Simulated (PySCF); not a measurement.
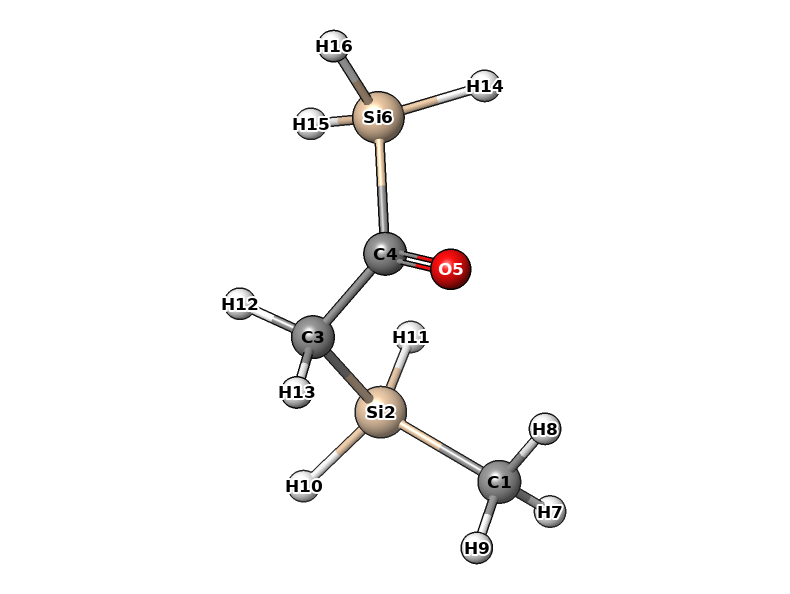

The geometry was computed by an optimisation with GFN2-xTB. No frequency run is at hand to confirm it as a minimum. Properties computed with B3LYP/pcJ-1 indirect spin-spin coupling, non-relativistic, gas phase (PySCF 2.14.0). Isotopes: 13C, 1H, 17O, 29Si.

Give the spin–spin coupling constants of these pairs, with the number of bonds between them: Si2/C3, Si2/H10, Si2/H11, C4/Si6, Si6/H16, Si6/H15, Si6/H14, Si2/H8, Si2/H9, Si2/H13, Si2/C4, C3/Si6, Si2/O5, Si6/H12.

```json
{"pair": "Si2, C3", "bonds apart": "1", "J (Hz)": "−33.1"}
{"pair": "Si2, H10", "bonds apart": "1", "J (Hz)": "−216.5"}
{"pair": "Si2, H11", "bonds apart": "1", "J (Hz)": "−208.6"}
{"pair": "C4, Si6", "bonds apart": "1", "J (Hz)": "−64.2"}
{"pair": "Si6, H16", "bonds apart": "1", "J (Hz)": "−216.9"}
{"pair": "Si6, H15", "bonds apart": "1", "J (Hz)": "−198.8"}
{"pair": "Si6, H14", "bonds apart": "1", "J (Hz)": "−226.4"}
{"pair": "Si2, H8", "bonds apart": "2", "J (Hz)": "7.3"}
{"pair": "Si2, H9", "bonds apart": "2", "J (Hz)": "5.7"}
{"pair": "Si2, H13", "bonds apart": "2", "J (Hz)": "8.9"}
{"pair": "Si2, C4", "bonds apart": "2", "J (Hz)": "3.6"}
{"pair": "C3, Si6", "bonds apart": "2", "J (Hz)": "−30.9"}
{"pair": "Si2, O5", "bonds apart": "3", "J (Hz)": "2.8"}
{"pair": "Si6, H12", "bonds apart": "3", "J (Hz)": "−1.2"}
```

The geometry is semi-empirical. Around Si such bond lengths and angles can be off by a tenth of an ångström or more and by several degrees, and values that hang on the shape move with them.

Time and hardware: the B3LYP/pcJ-1 indirect spin-spin coupling run behind this (16 atoms in its input) took 2.4 min on one thread of Arm Neoverse N1, with a peak memory of 1.1 GiB. The host was shared with other jobs.
